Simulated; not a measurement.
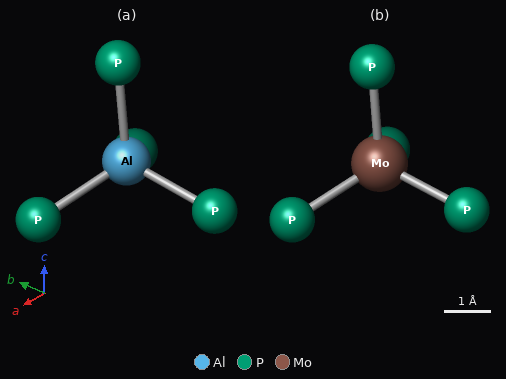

Left: perfect AlP. Right: the same region with one point defect, after relaxing the atoms in a supercell of 64 sites. Style: ball-and-stick. Shown: the atoms within 3.8 Å of one point, from a free direction.

Computed with DFT, PBEsol, PAW, plane waves. Set-up: plane-wave cutoff 420 eV; k-point mesh 1 × 1 × 1; mesh shifted by (0.25, 0.25, 0.25); collinear spin. Fermi-Dirac smearing of 0.01 eV. A uniform background neutralises the charged cell. The axes drawn are those of the host's conventional cell.

> What kind of defect was made?

An aluminium atom is replaced by molybdenum.

The charge state of the cell is +2.

> What does the relaxation do around it?

In the host the Al atom has 4 P at 2.37 Å; the Mo atom ends with 4 P at 2.32 to 2.33 Å. Of the host's atoms, a phosphorus atom moves furthest from its site, by 0.11 Å. The Mo atom itself moves 0.06 Å from where it was put. The cell's net moment is 1.00 μB.

Limits of the set-up: the cell is charged, on a uniform background, and energies carry no finite-size correction.

Time and hardware: a run of the PBEsol relaxation behind this (64 atoms in its input) took 7.6 s on one NVIDIA GB200 GPU, with 8 threads of Arm Neoverse V2. The machine was shared with other jobs. The program was a development build.
